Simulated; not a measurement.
# In2O (model cell, started as cuprite): a soft mode frozen in, part 2 of 2

Aim: this structure of In2O (model cell, started as cuprite) is to be tested for unstable modes, and one is followed downhill.

DFT PBEsol, scalar-relativistic, plane waves, PAW.

So far, highest frequency on the path or at a solved wavevector (cm⁻¹): step 2 (response at finite wavevector) 348. Also lowest frequency on the path (cm⁻¹): step 2 -209.

The structure was built from a prototype and need not be the compound's stable phase.

### Step 5. Energy along the mode, all amplitudes (two of the runs are shown above)

An imaginary frequency means negative curvature, so the energy should fall and then rise again as anharmonic terms take over.

Numbers from this step:

| Property | Result |
| --- | --- |
| depth at the lowest point sampled | 10.35 meV/atom |
| largest atomic shift at that point | 0.22 Å |

Energy from the parent against largest atomic shift:

```
largest atomic shift (Å)  energy from the parent (meV/atom)
                   0.000                                  0
                   0.040                             -0.672
                   0.080                              -2.52
                   0.140                              -6.39
                   0.220                              -10.3
                   0.320                              -7.10
                   0.450                               20.0
```

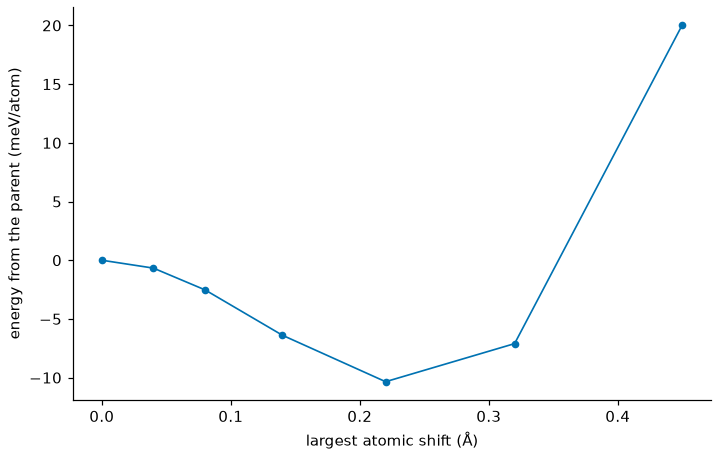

Energy from the parent, plotted against largest atomic shift.

Displacement at unit largest shift by atom:

| atom | x (Å) | y (Å) | z (Å) | size |
| --- | --- | --- | --- | --- |
| O1 | 0.00 | 1.00 | 0.00 | 1.00 |
| O2 | 0.00 | -1.00 | 0.00 | 1.00 |
| O3 | -1.00 | 0.00 | 0.00 | 1.00 |
| O4 | 1.00 | 0.00 | 0.00 | 1.00 |
| In5 | 0.04 | -0.04 | 0.00 | 0.05 |
| In6 | -0.04 | 0.04 | 0.00 | 0.05 |
| In7 | 0.04 | -0.04 | 0.00 | 0.05 |
| In8 | -0.04 | 0.04 | 0.00 | 0.05 |
| In9 | 0.04 | 0.04 | 0.00 | 0.05 |
| In10 | -0.04 | -0.04 | 0.00 | 0.05 |
| In11 | 0.04 | 0.04 | 0.00 | 0.05 |
| In12 | -0.04 | -0.04 | 0.00 | 0.05 |

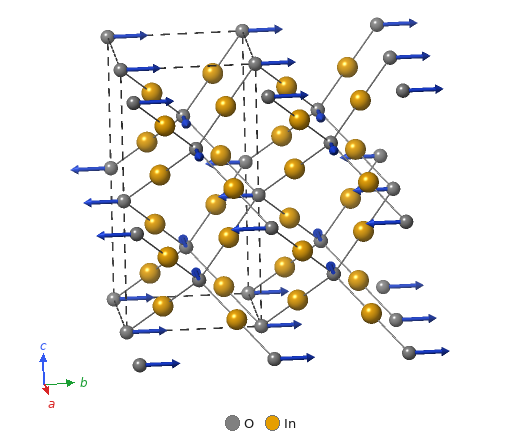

Displacement at unit largest shift as arrows, the longest 1 Å. Bonds to atoms that aren't drawn are left out. 2×2×1 cells are drawn. Some periodic images of atoms are drawn too.

The lowest of the steps tried is at 0.22 Å, 10.3 meV/atom below the parent; the bottom of the well need not coincide with a step.

### Step 6. Relaxing from the distorted cell

Starting from the lowest point found, all atoms and the cell are let go, so that strain and other modes of the same symmetry can join in.

Contents of input.yaml:

```yaml
crystal:
  lattice:
    - [5.0239327562, 0.0, 0.0]
    - [0.0, 5.0239327562, 0.0]
    - [0.0, 0.0, 10.0478655124]
  atoms:
    - { symbol: O, position: [0.0, 0.043790395, 0.0] }
    - { symbol: O, position: [0.0, -0.043790395, 0.5] }
    - { symbol: O, position: [0.456209605, 0.5, 0.25] }
    - { symbol: O, position: [0.543790395, 0.5, 0.75] }
    - { symbol: In, position: [0.2516277097, 0.2483722903, 0.125] }
    - { symbol: In, position: [0.2483722903, 0.2516277097, 0.625] }
    - { symbol: In, position: [0.7516277097, 0.7483722903, 0.125] }
    - { symbol: In, position: [0.7483722903, 0.7516277097, 0.625] }
    - { symbol: In, position: [0.7516277097, 0.2516277097, 0.375] }
    - { symbol: In, position: [0.7483722903, 0.2483722903, 0.875] }
    - { symbol: In, position: [0.2516277097, 0.7516277097, 0.375] }
    - { symbol: In, position: [0.2483722903, 0.7483722903, 0.875] }
kpoints:
  mp_grid: { grid: [8, 8, 4] }
hamiltonian:
  xc: pbesol
scf:
  occupations: { method: methfessel_paxton, width: 0.2 }
output:
  forces: true
  stress: true
  eigenvalues: true
relax:
  adjacent_minimum: "off"
  f_tol: 0.002
  max_steps: 120
  cell: { stress_tol: 0.03 }
```

Run with:

```
dft run input.yaml --threads 8 --pin off --max-ram 14336MiB --backend cpu --events-out ev --progress --plain --runs-dir out
```

Numbers of over 12 decimals in the logs are rounded to 6 here.

The program printed:

```text
[...]
Crystal: 12 atoms, lattice volume = 253.607 Å³
Basis set: ecut = 420 eV, 5013 PW (Γ), exchange–correlation on 72×72×144 points (8 copies of the dense FFT grid, shifted against one another)
Bands: 77, of which v1, the nominal top of the filled ones, is band 64 counted from 1 (63 counted from 0)
Symmetry: 8 space group operations
[...]
k-points: 45 of 256 (time reversal used)
[...]
SCF iter   1: F=—  HF=-46440.365118 eV  |F-HF|=—  |Δ(HF+E_count)|=         —  Δρ=1.24e-2  dr2=3.25e-1  ethr=1.77e-3  ⟨swp⟩=7.1  Hψ=12844  notcnv=0
[...]
SCF iter   8: F=-46440.290193 eV  HF=-46440.290193 eV  |F-HF|=7.86e-9  |Δ(HF+E_count)|=   3.87e-9  S|Δr|=    0.00e0  Δρ=2.14e-6  dr2=1.21e-8  ethr=7.81e-11  ⟨swp⟩=10.1  Hψ=14328  notcnv=0
SCF 1 converged in 8 iterations: F = -46440.290193 eV  dr2 = 1.21e-8
[...]
relax step   1: F+E_penalty+E_count = -46440.29019334 eV  Δ(F+E_penalty+E_count) = +0.000e0 eV  max|allowed force component| = 2.638e-1 eV/Å  Δτ_max = 0.0000 Å  P = +1.295 GPa  Ω = 253.607 Å³  (8 SCF iters, dr2 threshold 1.00e-7 eV, accepted)
Crystal: 12 atoms, lattice volume = 256.831 Å³
Basis set: ecut = 420 eV, 5045 PW (Γ), exchange–correlation on 72×72×144 points (8 copies of the dense FFT grid, shifted against one another)
[...]
SCF iter   6: F=-46440.488048 eV  HF=-46440.488048 eV  |F-HF|=3.40e-7  |Δ(HF+E_count)|=   1.02e-6  S|Δr|=    0.00e0  Δρ=1.38e-5  dr2=8.15e-7  ethr=9.37e-10  ⟨swp⟩=8.5  Hψ=14724  notcnv=0
SCF 2 converged in 6 iterations: F = -46440.488048 eV  dr2 = 8.15e-7
[...]
relax step   2: F+E_penalty+E_count = -46440.48804756 eV  Δ(F+E_penalty+E_count) = -1.979e-1 eV  max|allowed force component| = 3.288e-1 eV/Å  Δτ_max = 0.1063 Å  P = +0.325 GPa  Ω = 256.831 Å³  energy of the carried Pulay correction = -4.928e-3 eV  (6 SCF iters, dr2 threshold 1.20e-6 eV, accepted)
Crystal: 12 atoms, lattice volume = 254.574 Å³
[...]
SCF iter   7: F=-46440.794656 eV  HF=-46440.794657 eV  |F-HF|=1.14e-7  |Δ(HF+E_count)|=   5.17e-8  S|Δr|=    0.00e0  Δρ=7.43e-6  dr2=2.42e-7  ethr=9.37e-10  ⟨swp⟩=7.7  Hψ=13812  notcnv=0
SCF 3 converged in 7 iterations: F = -46440.794656 eV  dr2 = 2.42e-7
relax step   3: F+E_penalty+E_count = -46440.79465644 eV  Δ(F+E_penalty+E_count) = -3.066e-1 eV  max|allowed force component| = 4.690e-1 eV/Å  Δτ_max = 0.1433 Å  P = +0.706 GPa  Ω = 254.574 Å³  energy of the carried Pulay correction = -1.485e-3 eV  (7 SCF iters, dr2 threshold 1.20e-6 eV, accepted)
[... from here on, the SCF cycles and remarks between the steps are left out ...]
relax step   4: F+E_penalty+E_count = -46441.09771680 eV  Δ(F+E_penalty+E_count) = -3.031e-1 eV  max|allowed force component| = 5.144e-1 eV/Å  Δτ_max = 0.1259 Å  P = +1.006 GPa  Ω = 252.927 Å³  energy of the carried Pulay correction = +1.048e-3 eV  (6 SCF iters, dr2 threshold 1.20e-6 eV, accepted)
relax step   5: F+E_penalty+E_count = -46441.54839796 eV  Δ(F+E_penalty+E_count) = -4.507e-1 eV  max|allowed force component| = 2.761e-1 eV/Å  Δτ_max = 0.1953 Å  P = -0.698 GPa  Ω = 258.222 Å³  energy of the carried Pulay correction = -7.035e-3 eV  (7 SCF iters, dr2 threshold 1.20e-6 eV, accepted)
relax step   6: F+E_penalty+E_count = -46441.71840010 eV  Δ(F+E_penalty+E_count) = -1.700e-1 eV  max|allowed force component| = 2.319e-2 eV/Å  Δτ_max = 0.1437 Å  P = -0.164 GPa  Ω = 256.841 Å³  energy of the carried Pulay correction = -4.943e-3 eV  (6 SCF iters, dr2 threshold 1.20e-6 eV, accepted)
relax step   7: F+E_penalty+E_count = -46441.74258853 eV  Δ(F+E_penalty+E_count) = -2.419e-2 eV  max|allowed force component| = 9.243e-2 eV/Å  Δτ_max = 0.0371 Å  P = +0.087 GPa  Ω = 255.185 Å³  energy of the carried Pulay correction = -2.420e-3 eV  (6 SCF iters, dr2 threshold 1.20e-6 eV, accepted)
relax step   8: F+E_penalty+E_count = -46441.75367063 eV  Δ(F+E_penalty+E_count) = -1.108e-2 eV  max|allowed force component| = 3.746e-2 eV/Å  Δτ_max = 0.0287 Å  P = +0.102 GPa  Ω = 256.078 Å³  energy of the carried Pulay correction = -3.783e-3 eV  (6 SCF iters, dr2 threshold 5.34e-7 eV, accepted)
relax step   9: F+E_penalty+E_count = -46441.75676418 eV  Δ(F+E_penalty+E_count) = -3.094e-3 eV  max|allowed force component| = 5.503e-3 eV/Å  Δτ_max = 0.0249 Å  P = +0.005 GPa  Ω = 256.000 Å³  energy of the carried Pulay correction = -3.664e-3 eV  (7 SCF iters, dr2 threshold 8.77e-8 eV, accepted)
relax step  10: F+E_penalty+E_count = -46441.75652421 eV  Δ(F+E_penalty+E_count) = +2.400e-4 eV  max|allowed force component| = 7.190e-4 eV/Å  Δτ_max = 0.0064 Å  P = -0.022 GPa  Ω = 256.268 Å³  energy of the carried Pulay correction = -4.071e-3 eV  (7 SCF iters, dr2 threshold 1.89e-9 eV, accepted)
relax step  11: F+E_penalty+E_count = -46441.80348857 eV  Δ(F+E_penalty+E_count) = -4.696e-2 eV  max|allowed force component| = 2.242e-3 eV/Å  Δτ_max = 0.0000 Å  P = +0.199 GPa  Ω = 256.268 Å³  stress off target by 3.61e-1 GPa  SCF on the basis re-selected at this cell (its energy is not comparable with the rows above)  (7 SCF iters)
relax step  12: F+E_penalty+E_count = -46441.81024723 eV  Δ(F+E_penalty+E_count) = -6.759e-3 eV  max|allowed force component| = 2.676e-3 eV/Å  Δτ_max = 0.0078 Å  P = +0.021 GPa  Ω = 257.145 Å³  energy of the carried Pulay correction = -1.406e-3 eV  (5 SCF iters, dr2 threshold 3.25e-7 eV, accepted)
relax step  13: F+E_penalty+E_count = -46441.81063480 eV  Δ(F+E_penalty+E_count) = -3.876e-4 eV  max|allowed force component| = 1.975e-3 eV/Å  Δτ_max = 0.0049 Å  P = +0.030 GPa  Ω = 257.183 Å³  energy of the carried Pulay correction = -1.482e-3 eV  (6 SCF iters, dr2 threshold 7.85e-9 eV, accepted)
relax step  14: F+E_penalty+E_count = -46441.81023436 eV  Δ(F+E_penalty+E_count) = +4.004e-4 eV  max|allowed force component| = 2.587e-3 eV/Å  Δτ_max = 0.0020 Å  P = -0.036 GPa  Ω = 257.438 Å³  energy of the carried Pulay correction = -1.882e-3 eV  (6 SCF iters, dr2 threshold 2.80e-9 eV, rejected (line search))
relax step  15: F+E_penalty+E_count = -46441.81048392 eV  Δ(F+E_penalty+E_count) = +1.509e-4 eV  max|allowed force component| = 7.172e-4 eV/Å  Δτ_max = 0.0009 Å  P = +0.001 GPa  Ω = 257.293 Å³  energy of the carried Pulay correction = -1.654e-3 eV  (7 SCF iters, accepted)
relax step  16: F+E_penalty+E_count = -46441.81343738 eV  Δ(F+E_penalty+E_count) = -2.953e-3 eV  max|allowed force component| = 8.095e-4 eV/Å  Δτ_max = 0.0000 Å  P = +0.010 GPa  Ω = 257.293 Å³  stress off target by 4.78e-2 GPa  SCF on the basis re-selected at this cell (its energy is not comparable with the rows above)  (6 SCF iters)
relax step  17: F+E_penalty+E_count = -46441.81368280 eV  Δ(F+E_penalty+E_count) = -2.454e-4 eV  max|allowed force component| = 1.625e-4 eV/Å  Δτ_max = 0.0012 Å  P = +0.002 GPa  Ω = 257.319 Å³  energy of the carried Pulay correction = -4.407e-5 eV  (6 SCF iters, dr2 threshold 5.71e-9 eV, accepted)
[...]
SCF iter   5: F=-46441.813808 eV  HF=-46441.813808 eV  |F-HF|=0.00e0  |Δ(HF+E_count)|=  2.91e-11  S|Δr|=    0.00e0  Δρ=6.03e-8  dr2=1.87e-11  ethr=1.00e-12  ⟨swp⟩=4.0  Hψ=10359  notcnv=0
SCF 18 converged in 5 iterations: F = -46441.813808 eV  dr2 = 1.87e-11
relax step  18: F+E_penalty+E_count = -46441.81380838 eV  Δ(F+E_penalty+E_count) = -1.256e-4 eV  max|allowed force component| = 1.619e-4 eV/Å  Δτ_max = 0.0000 Å  P = +0.002 GPa  Ω = 257.319 Å³  stress off target by 1.62e-2 GPa  SCF on the basis re-selected at this cell (its energy is not comparable with the rows above)  (5 SCF iters)
[...]
SCF converged after 5 iterations
[...]
Free energy (F): -46441.813808 eV
[...]
Internal energy: -46441.808338 eV  (E = F + TS)
E sigma→0 (E₀):  -46441.812441 eV
Entropy (-TS):   -0.005470 eV (-0.456 meV/atom)
Fermi energy:    8.493199 eV
[...]
--- Forces (eV/Å), atoms counted from 1 ---
  atom   1  O     -0.00000000    -0.00003389    -0.00000000
  atom   2  O      0.00000000     0.00003389    -0.00000000
  atom   3  O      0.00003389     0.00000000     0.00000000
  atom   4  O     -0.00003389    -0.00000000    -0.00000000
  atom   5  In    -0.00016191     0.00016191     0.00000000
  atom   6  In    -0.00010318     0.00010318    -0.00000000
  atom   7  In     0.00010318    -0.00010318    -0.00000000
  atom   8  In     0.00016191    -0.00016191     0.00000000
  atom   9  In     0.00010318     0.00010318     0.00000000
  atom  10  In     0.00016191     0.00016191    -0.00000000
  atom  11  In    -0.00016191    -0.00016191    -0.00000000
  atom  12  In    -0.00010318    -0.00010318     0.00000000
  max |Σ_I F_I| component: 6.14e-17 eV/Å
--- Stress (GPa, compression-positive) ---
        0.011137      -0.000000       0.000000
       -0.000000       0.011137      -0.000000
        0.000000       0.000000      -0.016197
  P = ⅓ Tr σ = 0.0020 GPa (0.020 kbar)
--- Band table (eV; the first three rows and the last of 45) ---
  k-point 0: bands = [... 60 lower, 7.2173, 7.2173, 7.6993, 7.8681, 9.4032, 9.5243, 10.0011, 10.0011, ... 9 higher]
  k-point 1: bands = [... 60 lower, 6.9288, 7.4212, 7.8346, 8.2015, 9.4780, 9.8160, 9.8309, 10.3069, ... 9 higher]
  k-point 2: bands = [... 60 lower, 7.2098, 7.2098, 8.2319, 8.2319, 9.6527, 9.6527, 10.4711, 10.4711, ... 9 higher]
  k-point 44: bands = [... 60 lower, 7.3836, 7.3836, 7.6310, 7.6310, 8.2923, 8.2923, 10.2052, 10.2052, ... 9 higher]
--- Relaxed structure (15 steps of the walk, 14 accepted, 3 SCFs on fresh bases) ---
  F+E_penalty+E_count = -46441.81380838 eV   max|allowed force component| = 1.619e-4 eV/Å   (the final SCF, on the basis selected at the relaxed cell)
  cell:  # Å, volume = 257.3186 Å³
    - [5.413233, 0, 0.0]
    - [0, 5.413233, 0]
    - [0.0, 0, 8.781279]
  atoms:
    - { symbol: O, position: [-4.6443564008502e-19, 0.110991, 0] }
    - { symbol: O, position: [-4.6443564008502025e-19, -0.110991, 0.5] }
    - { symbol: O, position: [0.389009, 0.500000, 0.25] }
    - { symbol: O, position: [0.610991, 0.500000, 0.750000] }
    - { symbol: In, position: [0.321117, 0.178883, 0.125] }
    - { symbol: In, position: [0.223915, 0.276085, 0.625] }
    - { symbol: In, position: [0.776085, 0.723915, 0.125] }
    - { symbol: In, position: [0.678883, 0.821117, 0.625] }
    - { symbol: In, position: [0.776085, 0.276085, 0.375000] }
    - { symbol: In, position: [0.678883, 0.178883, 0.875000] }
    - { symbol: In, position: [0.321117, 0.821117, 0.375000] }
    - { symbol: In, position: [0.223915, 0.723915, 0.875000] }
```

Wall time 2.1 min (8 threads of Intel Xeon Platinum 8488C (Sapphire Rapids), shared host); peak memory 1.6 GiB.

Relaxation path:

```csv
step,energy less that of the first step (eV),largest force component (eV/Å),pressure (GPa),volume (Å³)
1,0.0000,0.2638,1.29,253.61
2,-0.1979,0.3288,0.33,256.83
3,-0.5045,0.4690,0.71,254.57
4,-0.8075,0.5144,1.01,252.93
5,-1.2582,0.2761,-0.70,258.22
6,-1.4282,0.0232,-0.16,256.84
7,-1.4524,0.0924,0.09,255.19
8,-1.4635,0.0375,0.10,256.08
9,-1.4666,0.0055,0.00,256.00
10,-1.4663,0.0007,-0.02,256.27
11*,-1.5133,0.0022,0.20,256.27
12,-1.5201,0.0027,0.02,257.14
13,-1.5204,0.0020,0.03,257.18
14,-1.5200,0.0026,-0.04,257.44
15,-1.5203,0.0007,0.00,257.29
16*,-1.5232,0.0008,0.01,257.29
17,-1.5235,0.0002,0.00,257.32
18*,-1.5236,0.0002,0.00,257.32
```

Relaxation steps marked * repeat the geometry before them on a plane-wave basis chosen anew for their cell, so energy and pressure can jump there. Relaxation step 14 was tried and not accepted.

Forces are held to the 8 operations that the run works with; a distortion that breaks them can't arise in this run.

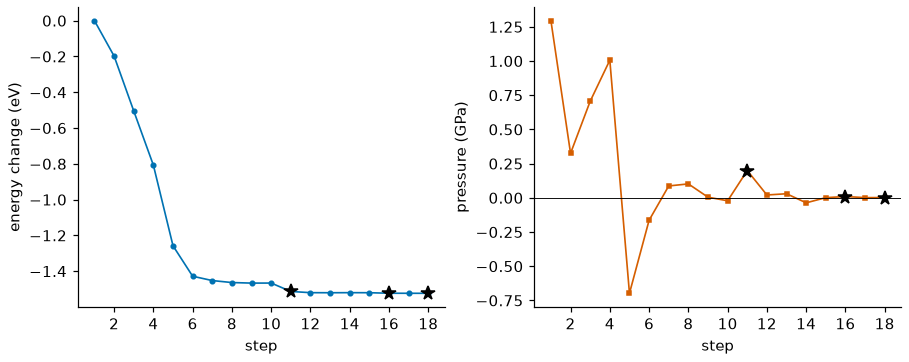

Energy and pressure along the relaxation. Stars mark steps on a basis chosen anew.

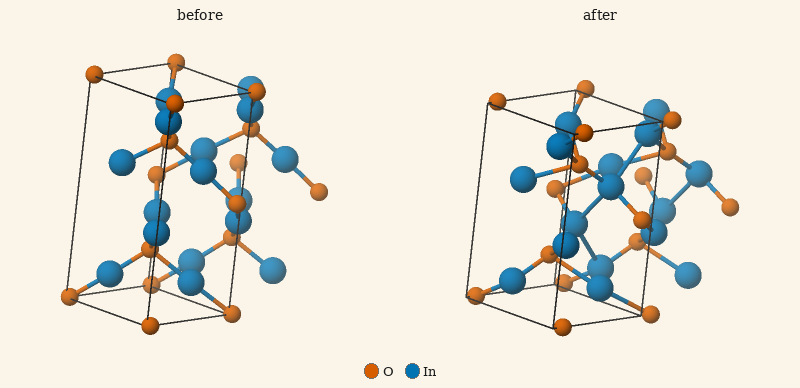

Before and after, at one scale. Bonds to atoms that aren't drawn are left out.

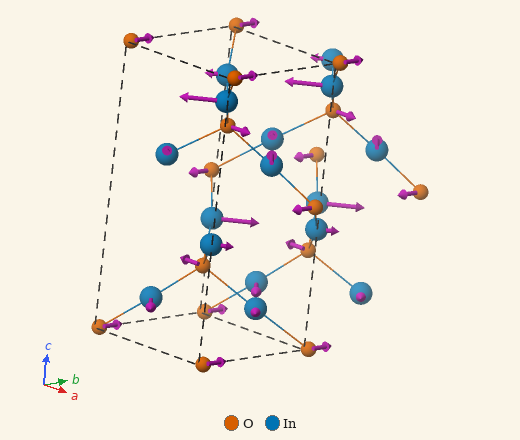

Displacements in the relaxation, exaggerated, measured against the changing cell; the longest in the cell stands for 0.53 Å. Bonds to atoms that aren't drawn are left out. 1×2×1 cells are drawn. Some periodic images of atoms are drawn too.

| cell as run | before | after | change |
| --- | --- | --- | --- |
| a (Å) | 5.024 | 5.413 | +7.7 % |
| b (Å) | 5.024 | 5.413 | +7.7 % |
| c (Å) | 10.048 | 8.781 | -12.6 % |
| volume (Å³/atom) | 21.13 | 21.44 | +1.5 % |

The atoms that moved most (Å, as changes of fractional coordinates times the final cell):

```csv
atom,dx,dy,dz,length
In8,-0.376,0.376,0.000,0.532
In11,0.376,0.376,0.000,0.532
In10,-0.376,-0.376,0.000,0.532
In5,0.376,-0.376,0.000,0.532
O1,0.000,0.364,0.000,0.364
O3,-0.364,0.000,0.000,0.364
O4,0.364,0.000,0.000,0.364
O2,0.000,-0.364,0.000,0.364
```

Final coordinates:

```
O In
1.0
     5.41323    0.00000    0.00000
     0.00000    5.41323    0.00000
     0.00000    0.00000    8.78128
O In
4 8
Direct
  0.00000 0.11099 0.00000
  0.00000 0.88901 0.50000
  0.38901 0.50000 0.25000
  0.61099 0.50000 0.75000
  0.32112 0.17888 0.12500
  0.22391 0.27609 0.62500
  0.77609 0.72391 0.12500
  0.67888 0.82112 0.62500
  0.77609 0.27609 0.37500
  0.67888 0.17888 0.87500
  0.32112 0.82112 0.37500
  0.22391 0.72391 0.87500
```

Numbers from this step:

| Property | Result |
| --- | --- |
| pressure | 0.002026 GPa |
| volume per atom | 21.44 Å³ |

The distorted start has space group P4_122; the relaxation ends in P4_122.

### Step 7. Outcome

```yaml
unstable_mode_of_the_parent: q = (0, 0, -0.5), 209i cm⁻¹
depth_at_the_lowest_point_sampled: 10.3 meV/atom
largest_atomic_shift_at_that_point: 0.22 Å
space_group_reached_within_0p01_a: P4_122
energy_gained_over_the_parent_first_relaxation_on_the_mesh_of_the_frozen_mode: 137 meV/atom
volume_per_atom_phase_reached: 21.4 Å³
```

What this shows: Along this mode the structure falls into P4_122, 137 meV/atom below the parent. At the parent's cell the well is 10.35 meV/atom deep on the steps tried, with its lowest point at a shift of 0.22 Å. Relaxing atoms and cell changes the gain by +126.81 meV/atom against the lowest step (energies at zero smearing). Most of the total comes from this relaxation. The modes of the phase reached were not computed on this path. Of the 6 patterns followed to their end from this parent, this one ends 252 meV/atom above the lowest, Pmma. Each path keeps the symmetry of its pattern, so a lower phase may lie along a pattern not tried. With no gap, or one that is small against the smearing, the frequencies hang on the k mesh and the smearing, most of all near Kohn anomalies. A phonon run warned that its eigensolver left some bands unconverged in a pass. The starting cell was built on a prototype and not taken from a measurement, so the phase need not exist.

[Logs are printed without paths, hosts, clocks, repeated set-up lines and the standing remarks that a program may print on its own settings, such as how far it seeks lower states.]

[Hosts, paths, dates, database ids (printed as entryN), source tags and the programs' standing remarks are cut or masked in the printed files.]
